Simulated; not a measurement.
**Run report: C16H, molecular dynamics (part 1 of 3)**

The run: molecular dynamics of C16H (defect cell, 17 atoms in the cell). Method and program: DFT PBE, scalar-relativistic, plane waves, PAW, spin-polarised.

It belongs to a series of runs on one base structure; here: dynamics from the last frame of the run before.

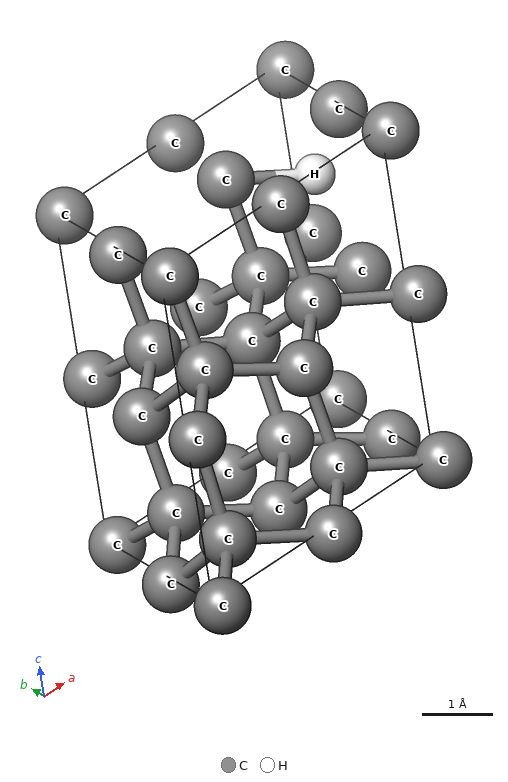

Fig. 1: The input geometry (ball-and-stick view of the cell of the calculation, seen slightly off an axis).

### Input file
```yaml
crystal:
  lattice:
    - [0.0, 3.57, 3.57]
    - [3.57, 0.0, 3.57]
    - [3.57, 3.57, 0.0]
  atoms:
    - { symbol: C, position: [0.04168449, 0.00680316, -0.02900208] }
    - { symbol: C, position: [0.15799033, 0.1369907, 0.09812268] }
    - { symbol: C, position: [0.04559519, 0.00160435, 0.47434686] }
    - { symbol: C, position: [0.16520462, 0.1153112, 0.61137393] }
    - { symbol: C, position: [0.03905822, 0.50639635, -0.0549536] }
    - { symbol: C, position: [0.15676032, 0.63332731, 0.08535113] }
    - { symbol: C, position: [0.03554273, 0.5213492, 0.4531916] }
    - { symbol: C, position: [0.17116071, 0.64101056, 0.57778506] }
    - { symbol: C, position: [0.54529014, 0.01298894, -0.03371249] }
    - { symbol: C, position: [0.66227774, 0.14076448, 0.09394867] }
    - { symbol: C, position: [0.53415422, 0.01269959, 0.4733236] }
    - { symbol: C, position: [0.6611306, 0.13679704, 0.5957113] }
    - { symbol: C, position: [0.53164177, 0.51065557, -0.04505694] }
    - { symbol: C, position: [0.65579892, 0.63972093, 0.08724502] }
    - { symbol: C, position: [0.53692229, 0.5235613, 0.46052823] }
    - { symbol: C, position: [0.66280017, 0.64276159, 0.57954977] }
    - { symbol: H, position: [0.86147454, 0.41315775, 0.84335391], spin: 1.0 }
magnetization:
  spin_polarized: true
basis:
  ecutwfc: 420.0
kpoints:
  mp_grid: { grid: [3, 3, 3] }
hamiltonian:
  xc: pbe
scf:
  occupations: { method: fermi_dirac, width: 0.05 }
  lower_state_search: "off"
md:
  timestep: 0.75
  n_steps: 80
  ensemble: nvt_langevin
  temperature: 840.0
  initial_velocities: maxwell_boltzmann
  seed: 778060
  friction: 0.005
```

Run on 1 thread of Intel Xeon @ 2.50GHz (Skylake/Cascade Lake), 16 GiB of memory available, shared host.

Run as:
```bash
dft run input.yaml --threads 1 --pin off --max-ram 3072MiB --backend cpu --events-out ev --progress --plain --runs-dir out
```

### What the program printed
```
Warning: md: disabling space-group detection — thermal motion breaks the input geometry's symmetry, so no spatial operation reduces the k-mesh or symmetrises the density; time reversal is kept, so that k and −k are solved as one point where they differ and the mesh holds both, and exact exchange and, on two spinor components, a DFT+U term hold to it where the run has them: on two components no moment then forms, and a state that bears one, which a typed moment (crystal.atoms[].spin; refused beside efield: under a hybrid functional) reaches, can lie lower, under hf by electronvolts; crystal.symmetry.detect: false (a key that needs symmetry detection or time reversal refuses this as the deck is read) with time_reversal: false beside it drops time reversal too
Engine: dft, x86_64-unknown-linux-gnu
Pseudopotentials: kind: paw
Pseudopotential: C, paw, valence charge 4, recommended cutoff 420 eV (normal), C.paw
Pseudopotential: H, paw, valence charge 1, recommended cutoff 420 eV (normal), H.paw
Functional definition: PBE
  parameter kappa = 0.804
  parameter beta = 0.06672455060314922
  exchange = pbe_x(kappa = kappa, mu = beta*pi^2/3)
  correlation = pbe_c(beta = beta)
Crystal: 17 atoms, lattice volume = 90.999 Å³
Basis set: ecut = 420 eV, 1807 PW (Γ), exchange–correlation on 72×72×72 points (8 copies of the dense FFT grid, shifted against one another)
Bands: 50, of which v1, the nominal top of the filled ones, is band 33 counted from 1 (32 counted from 0)
Symmetry: 1 space group operations
k-points: 14 of 27 (time reversal used)
Non-local potential: C, projectors of the file, l = 0: 2, l = 1: 2, l = 2: 1
Non-local potential: H, projectors of the file, l = 0: 2, l = 1: 1
PAW form: soft (Blöchl's): semilocal exchange-correlation on the pseudo side does not see the compensation charge
PAW one-centre angular grid: C, 110 points (default); XC on 64 Gauss nodes
PAW one-centre angular grid: H, 110 points (default); XC on 64 Gauss nodes
Initial density: superposition of atomic densities (chi_scale 0.1, normalization cell)
Starting moments: Σ|m| = 1 μB on 1 of 17 sites
Initial wavefunctions: pseudopotential atomic-orbital guess
Functional: x = pbe(κ = 0.804, μ = 0.2195149727645171), c = pbe(β = 0.06672455060314922)
SCF iter   1: F=—  HF=-4025.465593 eV  |F-HF|=—  |Δ(HF+E_count)|=         —  Δρ=7.12e-2 (↑7.12e-2 ↓6.85e-2)  dr2=1.25e1  dr2_m=4.90e-2  M=0.926 μB ∫|m|=0.929 μB  β_m=0.30  ethr=3.10e-3  ⟨swp⟩=6.1  Hψ=6114  notcnv=0  defer=87
preconditioner: auto → Resta (q_TF=auto, 2.580 Å⁻¹)  ε∞=4.3  [insulator: Δε(μ)=0.440 eV  Ē_g=17.152 eV  σ=0.050 eV  W_gap=0.76  n_scr=26 (ndim 8)  ℏωp=31.4 eV  f_vac=0.000  D(μ)=0.64/eV (n_scr^D=0)  ε∞_Penn≈4.3]
spin=Collinear: Resta preconditioning applied to the charge; magnetization (m = ρ↑ − ρ↓) channel mixes plain (no charge-response kernel on spin).
SCF iter   2: F=—  HF=-4023.672105 eV  |F-HF|=—  |Δ(HF+E_count)|=    1.79e0  Δρ=5.19e-2 (↑5.19e-2 ↓5.00e-2)  dr2=6.74e0  dr2_m=2.81e-2  M=0.922 μB ∫|m|=0.929 μB  β_m=0.30  ethr=3.10e-3  ⟨swp⟩=3.0  Hψ=2663  notcnv=0  defer=309
SCF iter   3: F=—  HF=-4021.519640 eV  |F-HF|=—  |Δ(HF+E_count)|=    2.15e0  Δρ=8.99e-3 (↑7.40e-3 ↓8.99e-3)  dr2=7.02e-2  dr2_m=2.01e-2  M=0.823 μB ∫|m|=0.834 μB  β_m=0.30  ethr=3.10e-3  ⟨swp⟩=2.9  Hψ=2300  notcnv=0  defer=309
SCF iter   4: F=—  HF=-4021.581668 eV  |F-HF|=—  |Δ(HF+E_count)|=   6.20e-2  Δρ=7.32e-3 (↑6.23e-3 ↓7.32e-3)  dr2=3.41e-2  dr2_m=1.91e-2  M=0.730 μB ∫|m|=0.747 μB  β_m=0.30  ethr=1.08e-4  ⟨swp⟩=2.3  Hψ=1829  notcnv=0  defer=299
SCF iter   5: F=—  HF=-4021.653129 eV  |F-HF|=—  |Δ(HF+E_count)|=   7.15e-2  Δρ=6.49e-3 (↑6.49e-3 ↓5.75e-3)  dr2=3.23e-3  dr2_m=3.00e-2  M=0.570 μB ∫|m|=0.596 μB  β_m=0.30  ethr=5.24e-5  ⟨swp⟩=2.0  Hψ=2196  notcnv=0  defer=299
SCF iter   6: F=—  HF=-4021.678763 eV  |F-HF|=—  |Δ(HF+E_count)|=   2.56e-2  Δρ=7.60e-3 (↑7.60e-3 ↓6.89e-3)  dr2=7.84e-4  dr2_m=4.35e-2  M=0.395 μB ∫|m|=0.431 μB  β_m=0.30  ethr=4.96e-6  ⟨swp⟩=2.2  Hψ=2061  notcnv=0  defer=299
SCF iter   7: F=—  HF=-4021.712620 eV  |F-HF|=—  |Δ(HF+E_count)|=   3.39e-2  Δρ=8.69e-3 (↑8.69e-3 ↓7.64e-3)  dr2=1.26e-3  dr2_m=5.54e-2  M=0.228 μB ∫|m|=0.280 μB  β_m=0.30  ethr=1.21e-6  ⟨swp⟩=2.8  Hψ=2075  notcnv=0  defer=299
SCF iter   8: F=—  HF=-4021.750442 eV  |F-HF|=—  |Δ(HF+E_count)|=   3.78e-2  Δρ=8.25e-3 (↑8.25e-3 ↓7.27e-3)  dr2=1.16e-3  dr2_m=5.00e-2  M=0.132 μB ∫|m|=0.194 μB  β_m=0.30  ethr=1.21e-6  ⟨swp⟩=2.8  Hψ=2163  notcnv=0  defer=299
SCF iter   9: F=—  HF=-4021.780889 eV  |F-HF|=—  |Δ(HF+E_count)|=   3.04e-2  Δρ=6.47e-3 (↑6.47e-3 ↓6.04e-3)  dr2=2.28e-4  dr2_m=3.26e-2  M=0.113 μB ∫|m|=0.163 μB  β_m=0.30  ethr=1.21e-6  ⟨swp⟩=2.6  Hψ=2223  notcnv=0  defer=300
SCF iter  10: F=—  HF=-4021.800415 eV  |F-HF|=—  |Δ(HF+E_count)|=   1.95e-2  Δρ=5.01e-3 (↑4.60e-3 ↓5.01e-3)  dr2=2.40e-4  dr2_m=1.93e-2  M=0.111 μB ∫|m|=0.149 μB  β_m=0.30  ethr=3.51e-7  ⟨swp⟩=3.1  Hψ=2180  notcnv=0  defer=300
SCF iter  11: F=—  HF=-4021.812084 eV  |F-HF|=—  |Δ(HF+E_count)|=   1.17e-2  Δρ=3.82e-3 (↑3.65e-3 ↓3.82e-3)  dr2=5.51e-5  dr2_m=1.16e-2  M=0.111 μB ∫|m|=0.139 μB  β_m=0.30  ethr=3.51e-7  ⟨swp⟩=2.8  Hψ=2144  notcnv=0  defer=300
SCF iter  12: F=—  HF=-4021.819060 eV  |F-HF|=—  |Δ(HF+E_count)|=   6.98e-3  Δρ=3.00e-3 (↑3.00e-3 ↓2.83e-3)  dr2=1.05e-4  dr2_m=7.05e-3  M=0.110 μB ∫|m|=0.132 μB  β_m=0.30  ethr=8.47e-8  ⟨swp⟩=2.9  Hψ=2351  notcnv=0  defer=300
Mixer restart at iter 12: flushing history
spin-set hold released at iteration 12 (site moments contracting): the magnetisation degrees of freedom join the quasi-Newton model from the next iteration; the mixer history was flushed
SCF iter  13: F=—  HF=-4021.823169 eV  |F-HF|=—  |Δ(HF+E_count)|=   4.11e-3  Δρ=2.32e-3 (↑2.32e-3 ↓2.23e-3)  dr2=4.80e-5  dr2_m=4.31e-3  M=0.108 μB ∫|m|=0.126 μB  β_m=0.61  ethr=8.47e-8  ⟨swp⟩=2.6  Hψ=2062  notcnv=0  defer=300
SCF iter  14: F=—  HF=-4021.830228 eV  |F-HF|=—  |Δ(HF+E_count)|=   7.06e-3  Δρ=5.69e-4 (↑5.69e-4 ↓5.38e-4)  dr2=1.84e-6  dr2_m=2.55e-4  M=0.076 μB ∫|m|=0.083 μB  β_m=0.70  ethr=7.39e-8  ⟨swp⟩=4.1  Hψ=2934  notcnv=0  defer=300
SCF iter  15: F=—  HF=-4021.830845 eV  |F-HF|=—  |Δ(HF+E_count)|=   6.17e-4  Δρ=2.81e-4 (↑2.81e-4 ↓2.70e-4)  dr2=6.92e-7  dr2_m=6.30e-5  M=0.050 μB ∫|m|=0.054 μB  β_m=0.85  ethr=2.83e-9  ⟨swp⟩=3.6  Hψ=3164  notcnv=0  defer=304
SCF iter  16: F=—  HF=-4021.831123 eV  |F-HF|=—  |Δ(HF+E_count)|=   2.78e-4  Δρ=6.57e-5 (↑6.07e-5 ↓6.57e-5)  dr2=6.08e-7  dr2_m=3.14e-6  M=0.010 μB ∫|m|=0.012 μB  β_m=0.93  ethr=1.06e-9  ⟨swp⟩=4.3  Hψ=3059  notcnv=0  defer=304
SCF iter  17: F=—  HF=-4021.831133 eV  |F-HF|=—  |Δ(HF+E_count)|=   1.04e-5  Δρ=1.76e-5 (↑1.76e-5 ↓1.46e-5)  dr2=4.10e-7  dr2_m=1.13e-7  M=-0.002 μB ∫|m|=0.002 μB  β_m=0.86  ethr=9.36e-10  ⟨swp⟩=3.6  Hψ=2875  notcnv=0  defer=304
iter 18 did not close the SCF: its close was put off for a magnetic moment that had not settled (scf_convergence_deferred on its scf_iter line)
SCF iter  18: F=-4021.831133 eV  HF=-4021.831133 eV  |F-HF|=3.72e-9  |Δ(HF+E_count)|=   3.56e-7  Δρ=4.39e-6 (↑4.14e-6 ↓4.39e-6)  dr2=1.35e-8  dr2_m=1.13e-8  M=-0.000 μB ∫|m|=0.000 μB  β_m=0.90  ethr=1.54e-10  ⟨swp⟩=2.2  Hψ=4458  notcnv=0
iter 19 did not close the SCF: its close was put off for a magnetic moment that had not settled (scf_convergence_deferred on its scf_iter line)
SCF iter  19: F=-4021.831133 eV  HF=-4021.831133 eV  |F-HF|=1.61e-10  |Δ(HF+E_count)|=   2.66e-8  Δρ=8.82e-7 (↑6.44e-7 ↓8.82e-7)  dr2=4.54e-10  dr2_m=3.85e-10  M=-0.000 μB ∫|m|=0.000 μB  β_m=0.95  ethr=2.07e-11  ⟨swp⟩=1.1  Hψ=3567  notcnv=0
iter 20 did not close the SCF: its close was put off for a magnetic moment that had not settled (scf_convergence_deferred on its scf_iter line)
SCF iter  20: F=-4021.831133 eV  HF=-4021.831133 eV  |F-HF|=2.27e-12  |Δ(HF+E_count)|=  1.23e-10  Δρ=3.56e-7 (↑3.56e-7 ↓3.19e-7)  dr2=1.04e-10  dr2_m=7.23e-11  M=-0.000 μB ∫|m|=0.000 μB  β_m=0.89  ethr=1.00e-12  ⟨swp⟩=1.0  Hψ=3536  notcnv=0
SCF iter  21: F=-4021.831133 eV  HF=-4021.831133 eV  |F-HF|=1.64e-11  |Δ(HF+E_count)|=  2.67e-10  Δρ=1.46e-7 (↑1.45e-7 ↓1.46e-7)  dr2=3.03e-12  dr2_m=1.69e-11  M=-0.000 μB ∫|m|=0.000 μB  ethr=1.00e-12  ⟨swp⟩=1.0  Hψ=3487  notcnv=0
WARN: the starting moments were not kept: the SCF closed with an absolute magnetisation of 3.4e-5 μB, where they sum to 1 μB in size (1 site). That is at most 0.1 of that sum. Measured as dr2_m measures the in/out step, that magnetisation stands 3.5e-10 eV from none, at or under the dr2_threshold of 1.0e-7 eV: it is no larger than a step whose dr2_m would equal this threshold. The system may hold no moment; this SCF shows only that its start led to no more than that. To try another start: raise the starting moments (crystal.atoms[].spin, magnetization.per_species, magnetization.initial_magnetization, or on a non-collinear deck that types none of these the spinor_matrix: blocks that start its atoms; where the total moment is fixed, keep their sum and leave initial_magnetization as it is; typed ones take the place of any that the run laid by itself, positive ones on a crystal's lanthanoids without a Hubbard term where scf.initial_density.shell_occupations: [] is typed) or, if the notice of its spin-set hold's release reads "site moments contracting" or "site moments show no strong build", lengthen the hold (scf.mixing.spin_hold: { on: { confirm: 4 } }). Each may lead to a state that holds a moment. A second SCF, from the converged charge density, with the starting moments and any scf.initial_density.shell_occupations laid on it anew, would have followed, and was not run: the deck does not ask for one (magnetization.retry_lost_moments is false, the default). To let it run, set magnetization.retry_lost_moments: true and run the deck again, where that key's refused combinations let it; where memory then withholds it, that run's warning says so.
SCF 1 converged in 21 iterations: F = -4021.831133 eV  dr2 = 3.03e-12
  greatest PAW one-centre occupation: 0.658 electrons in one spin orbital (limit 2), on the C atom at site 5 (counted from 0), in its partial waves of l = 0
md step     0: t =     0.00 fs  T =   790.6 K  F+E_penalty+E_count = -4021.83113334 eV  E_kin = 1.737254 eV  (21 SCF iters)
Initial density: handed on by an earlier stage of this run
Starting moments: Σ|m| = 1 μB on 1 of 17 sites; this step starts from the density that it was given
Initial wavefunctions: those handed on with the density
[...]
preconditioner: auto → Resta (q_TF=auto, 2.580 Å⁻¹)  ε∞=4.4  [insulator: Δε(μ)=0.777 eV  Ē_g=17.021 eV  σ=0.050 eV  W_gap=0.70  n_scr=26 (ndim 8)  ℏωp=31.4 eV  f_vac=0.000  D(μ)=1.64/eV (n_scr^D=14)  ε∞_Penn≈4.4]
spin=Collinear: Resta preconditioning applied to the charge; magnetization (m = ρ↑ − ρ↓) channel mixes plain (no charge-response kernel on spin).
the starting moments were not kept: the SCF closed with an absolute magnetisation of 9.9e-6 μB, where they sum to 1 μB in size (1 site). That is at most 0.1 of that sum. Measured as dr2_m measures the in/out step, that magnetisation stands 2.8e-11 eV from none, at or under the dr2_threshold of 1.0e-7 eV: it is no larger than a step whose dr2_m would equal this threshold.
  greatest PAW one-centre occupation: 0.659 electrons in one spin orbital (limit 2), on the C atom at site 5 (counted from 0), in its partial waves of l = 0
md step     1: t =     0.75 fs  T =   781.5 K  F+E_penalty+E_count = -4021.82642374 eV  E_kin = 1.717272 eV  (10 SCF iters)
[... from here on the SCF iterations and repeated set-up lines of each step are left out, up to the last step ...]
```

Time and hardware: the PBE dynamics run behind this (17 atoms in its input) took 20 min (wall time) on one thread of Intel Xeon Platinum 8259CL (Skylake/Cascade Lake). The machine was shared with other jobs. The program was a development build.
